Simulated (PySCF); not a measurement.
# Si2P3H7: NMR shifts and electronic excitations

Aim: predict the NMR shifts and electronic excitations of Si2P3H7 (`[SiH3]p1[pH]p1[SiH3]`).

Computed with PySCF 2.14.0, with density-fitted response routines of our own, on a single molecule in the gas phase. Atoms are numbered from 0 throughout.

## (1) Starting geometry

12 atoms, charge 0, multiplicity 1; geometry from: GFN2-xTB, normal-mode sample at 300 K. It lies 0.86 eV above the xTB minimum.

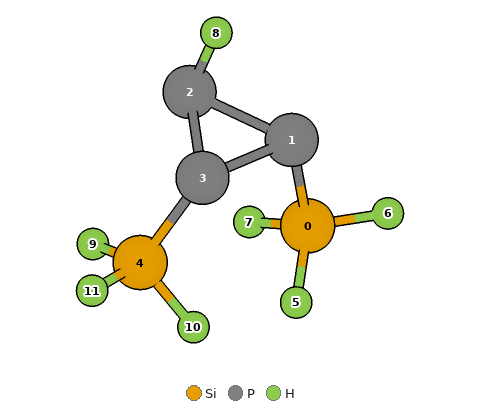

As it starts; silicon amber, phosphorus grey, hydrogen green, atoms numbered.

## (2) NMR shieldings: PBE0/pcSseg-1

What the job is given:

```
{"job": {"kind": "nmr", "xc": "PBE0", "basis": "pcSseg-1"}, "charge": 0, "multiplicity": 1}
Si     1.855347    -0.802673     0.230126
P      1.172650     1.401156     0.381970
P     -0.028314     1.801613    -1.273520
P     -1.003296     1.412605     0.712080
Si    -1.832378    -0.532805     0.203510
H      0.929164    -1.518559     1.377317
H      3.366139    -0.746748     0.602396
H      1.549528    -1.477147    -1.149062
H      0.206689     3.233690    -0.966169
H     -1.841015    -1.041589    -1.288278
H     -1.201988    -1.545539     1.191140
H     -3.198814    -0.462761     0.668062
```

Level: GIAO PBE0/pcSseg-1 NMR shielding, non-relativistic, gas phase.

Started as:

```console
$ OMP_NUM_THREADS=1 python probes_run.py task.json out
```

One launch serves the whole session: the jobs run in the order shown.

Log:

```text
coarse grid: 12464 points
cycle   1  E = -1606.4914726679  dE =  1.742e-01  |g| = 1.927e-01  |ddm| = 3.400e+00
cycle   2  E = -1606.4927309762  dE = -1.258e-03  |g| = 1.564e-01  |ddm| = 4.749e-01
cycle   3  E = -1606.4994778389  dE = -6.747e-03  |g| = 5.446e-02  |ddm| = 3.107e-01
cycle   4  E = -1606.5004169013  dE = -9.391e-04  |g| = 1.289e-02  |ddm| = 9.678e-02
cycle   5  E = -1606.5004619981  dE = -4.510e-05  |g| = 5.047e-03  |ddm| = 2.717e-02
cycle   6  E = -1606.5004706982  dE = -8.700e-06  |g| = 1.433e-03  |ddm| = 1.035e-02
final grid: 97240 points
cycle   7  E = -1606.5295157441  dE = -1.569e-05  |g| = 2.934e-03  |ddm| = 2.602e-02
cycle   8  E = -1606.5295133850  dE =  2.359e-06  |g| = 3.698e-03  |ddm| = 9.885e-03
cycle   9  E = -1606.5295179268  dE = -4.542e-06  |g| = 7.488e-04  |ddm| = 6.548e-03
cycle  10  E = -1606.5295180995  dE = -1.728e-07  |g| = 1.523e-04  |ddm| = 1.250e-03
cycle  11  E = -1606.5295181064  dE = -6.890e-09  |g| = 4.656e-05  |ddm| = 2.857e-04
cycle  12  E = -1606.5295181072  dE = -7.367e-10  |g| = 9.540e-06  |ddm| = 8.780e-05
converged SCF energy = -1606.5295181072

GIAO shielding tensors (ppm)
atom      isotropic    diamagn.    paramagn.     s11        s22        s33       span
  0 Si     403.631     877.944    -474.313    364.467    410.985    435.441     70.974
  1 P      593.138     967.794    -374.656    388.664    624.043    766.707    378.043
  2 P      550.534     964.825    -414.291    395.626    509.226    746.750    351.124
  3 P      697.534     966.962    -269.428    447.680    629.376   1015.546    567.867
  4 Si     426.161     878.691    -452.530    368.563    438.438    471.482    102.918
  5 H       24.709      26.971      -2.262     20.317     24.994     28.814      8.497
  6 H       25.794      27.057      -1.262     22.257     23.309     31.818      9.561
  7 H       26.557      27.021      -0.464     22.790     24.814     32.069      9.279
  8 H       28.320      28.141       0.179     19.925     23.169     41.867     21.942
  9 H       26.652      26.508       0.144     22.360     24.626     32.971     10.611
 10 H       26.143      28.023      -1.880     21.832     25.477     31.121      9.288
 11 H       27.570      28.802      -1.232     23.485     24.844     34.382     10.897
```

Wall time 58 s (1 thread, shared host).

The references, computed at this level on geometries of the same kind, shield at (ppm): 1H TMS 31.72, 29Si TMS 349.2, 31P H3PO4 318.4. Their shielding less the atom's gives the shift. The references are single molecules in the gas phase. Each atom is listed at this fixed geometry, with no averaging over motion; a spectrum would average atoms that exchange fast.

| atoms | σ (ppm) | δ (ppm) |
| --- | --- | --- |
| H5 | 24.71 | 7.01 |
| H6 | 25.79 | 5.92 |
| H10 | 26.14 | 5.57 |
| H7 | 26.56 | 5.16 |
| H9 | 26.65 | 5.06 |
| H11 | 27.57 | 4.15 |
| H8 | 28.32 | 3.40 |
| Si0 | 403.6 | -54.5 |
| Si4 | 426.2 | -77.0 |
| P2 | 550.5 | -232.2 |
| P1 | 593.1 | -274.8 |
| P3 | 697.5 | -379.2 |

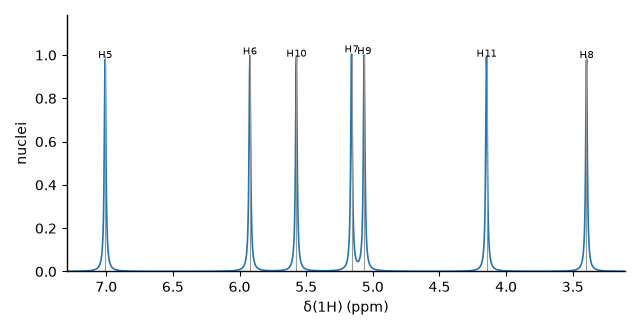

1H lines at the computed shifts, without couplings. Lines are broadened to a width of 0.01 ppm (Lorentzian).

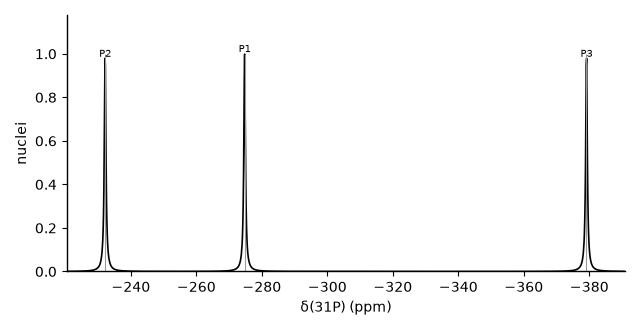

31P lines at the computed shifts, without couplings. Lines are broadened to a width of 0.59 ppm (Lorentzian).

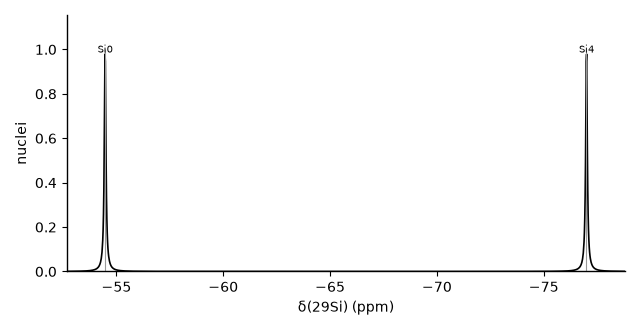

29Si lines at the computed shifts, without couplings. Lines are broadened to a width of 0.09 ppm (Lorentzian).

Charges from the same density, by scheme (e):

| atoms | Mulliken | IAO | Hirshfeld | ESP fit |
| --- | --- | --- | --- | --- |
| Si0 | 0.31 | 0.32 | 0.23 | 0.39 |
| P1 | -0.24 | -0.10 | -0.05 | -0.16 |
| P2 | -0.04 | 0.02 | 0.03 | -0.06 |
| P3 | -0.20 | -0.12 | -0.03 | -0.19 |
| Si4 | 0.29 | 0.35 | 0.22 | 0.50 |

Mulliken charges:

| atom | value (e) |
| --- | --- |
| Si0 | 0.31 |
| P1 | -0.24 |
| P2 | -0.04 |
| P3 | -0.20 |
| Si4 | 0.29 |
| H5 | -0.05 |
| H6 | -0.03 |
| H7 | -0.03 |
| H8 | 0.10 |
| H9 | -0.03 |
| H10 | -0.05 |
| H11 | -0.03 |

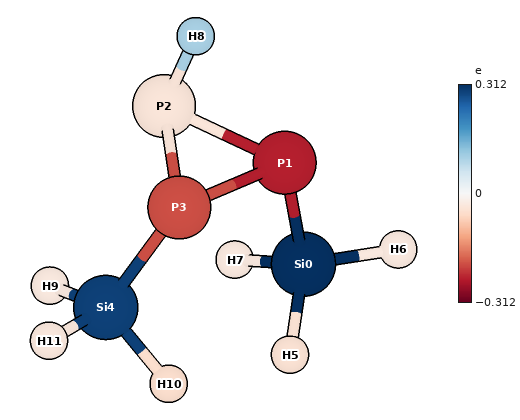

Mulliken charges, as colours on the atoms.

Mayer bond orders: Si0–P1 0.83, P1–P2 0.94, P2–P3 0.95, P3–Si4 0.89, P3–P1 0.89.

Ring of atoms P1, P2, P3: NICS(0) -36.9, NICS(1) -10.9, NICS(1)zz -25.6 ppm.

In rings of three or four atoms NICS is ruled by the nearby σ bonds, so it says little on aromaticity.

## (3) TDDFT and polarisability: B3LYP/def2-SVPD

Same as in step 2 but for these lines:

```diff
@@ -1,2 +1,2 @@
-{"job": {"kind": "nmr", "xc": "PBE0", "basis": "pcSseg-1"}, "charge": 0, "multiplicity": 1}
+{"job": {"kind": "uv", "xc": "B3LYP", "basis": "def2-SVPD", "nstates": 5, "ntriplets": 2}, "charge": 0, "multiplicity": 1}
 Si     1.855347    -0.802673     0.230126
```

With the program's defaults for keys left out, this is: TDDFT B3LYP/def2-SVPD, vertical, gas phase, core orbitals frozen in the response.

Log:

```text
coarse grid: 12464 points
cycle   1  E = -1606.6347872100  dE =  1.418e-01  |g| = 1.739e-01  |ddm| = 3.947e+00
cycle   2  E = -1606.6329423061  dE =  1.845e-03  |g| = 1.739e-01  |ddm| = 7.098e-01
cycle   3  E = -1606.6432362511  dE = -1.029e-02  |g| = 5.987e-02  |ddm| = 4.168e-01
cycle   4  E = -1606.6444938927  dE = -1.258e-03  |g| = 1.850e-02  |ddm| = 1.241e-01
cycle   5  E = -1606.6446104695  dE = -1.166e-04  |g| = 5.785e-03  |ddm| = 3.739e-02
cycle   6  E = -1606.6446239022  dE = -1.343e-05  |g| = 1.440e-03  |ddm| = 1.255e-02
cycle   7  E = -1606.6446246019  dE = -6.997e-07  |g| = 7.082e-04  |ddm| = 3.605e-03
final grid: 97240 points
cycle   8  E = -1606.8293308600  dE = -9.310e-06  |g| = 1.551e-03  |ddm| = 3.314e-02
cycle   9  E = -1606.8293290224  dE =  1.838e-06  |g| = 2.646e-03  |ddm| = 7.620e-03
cycle  10  E = -1606.8293318198  dE = -2.797e-06  |g| = 2.514e-04  |ddm| = 4.607e-03
cycle  11  E = -1606.8293318383  dE = -1.855e-08  |g| = 1.212e-04  |ddm| = 6.227e-04
cycle  12  E = -1606.8293318437  dE = -5.396e-09  |g| = 3.604e-05  |ddm| = 2.491e-04
cycle  13  E = -1606.8293318442  dE = -4.734e-10  |g| = 1.028e-05  |ddm| = 7.866e-05
converged SCF energy = -1606.8293318442

Static polarisability (au): isotropic 139.440, principal 117.301 145.804 155.217

Singlet excitations
state   eV       nm        f      main configurations
  1   4.3282    286.5   0.00508   H->L 0.96
  2   4.5687    271.4   0.01141   H->L+1 0.92
  3   4.8823    253.9   0.00416   H->L+2 0.66, H-1->L 0.26
  4   4.9946    248.2   0.00221   H-1->L 0.66, H->L+2 0.26
  5   5.1589    240.3   0.00160   H-1->L+1 0.49, H-2->L 0.23, H->L+3 0.21

Triplet excitations (Tamm-Dancoff, eV): 3.8367 4.1383
```

It took 51 s on 1 thread, shared host.

The orbitals next to the gap, with their largest atomic shares:

| orbital | eV | atoms |
| --- | --- | --- |
| HOMO−3 | -8.15 | P2 29 %, P1 23 %, P3 10 % |
| HOMO−2 | -7.57 | P2 36 %, P3 34 %, P1 15 % |
| HOMO−1 | -7.38 | P3 40 %, P1 18 %, P2 16 % |
| HOMO | -6.72 | P1 45 %, P3 19 %, Si0 12 % |
| LUMO | -1.44 | P3 34 %, P2 27 %, P1 14 % |
| LUMO+1 | -1.18 | P1 26 %, P3 24 %, Si0 15 % |
| LUMO+2 | -0.91 | P2 24 %, P3 18 %, P1 15 % |

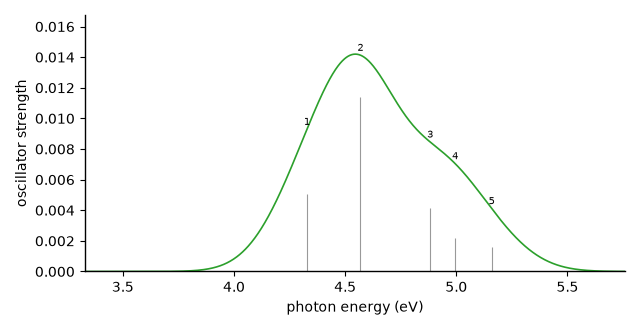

Absorption spectrum from the 5 singlet states computed; above the last one it falls off for lack of states. Lines are broadened to a width of 0.40 eV (Gaussian).

Further results of this job:

| property | computed |
| --- | --- |
| dipole moment (D) | 0.86 |
| polarisability (Å³) | 20.66 |
| HOMO–LUMO gap (eV) | 5.28 |
| −ε(HOMO) (eV) | 6.72 |

## (4) Outcome

| quantity | value |
| --- | --- |
| 1H shifts against TMS (PBE0/pcSseg-1) | 7.01, 5.92, 5.57, 5.16, 5.06, 4.15, 3.40 ppm |
| 29Si shifts against TMS (PBE0/pcSseg-1) | -54.5, -77.0 ppm |
| 31P shifts against H3PO4 (PBE0/pcSseg-1) | -232.2, -274.8, -379.2 ppm |
| lowest singlet (B3LYP/def2-SVPD) | 4.33 eV (286 nm), f = 0.005 |
| brightest single state of those computed | state 2, 4.57 eV, f = 0.011 |
| lowest triplet | 3.84 eV |

In words: Shifts at one fixed geometry are not the observed spectrum, which averages over the motion. At PBE0/pcSseg-1: Shielding is most anisotropic at P3 (span 568 ppm, paramagnetic term -269 ppm). The lowest singlet, at 4.33 eV, is HOMO→LUMO 0.96 and is weak; of the 5 states computed, the strongest absorption comes from state 2 at 4.57 eV. The lowest triplet lies 0.49 eV below the lowest singlet (triplets in Tamm-Dancoff, singlets in full TDDFT).
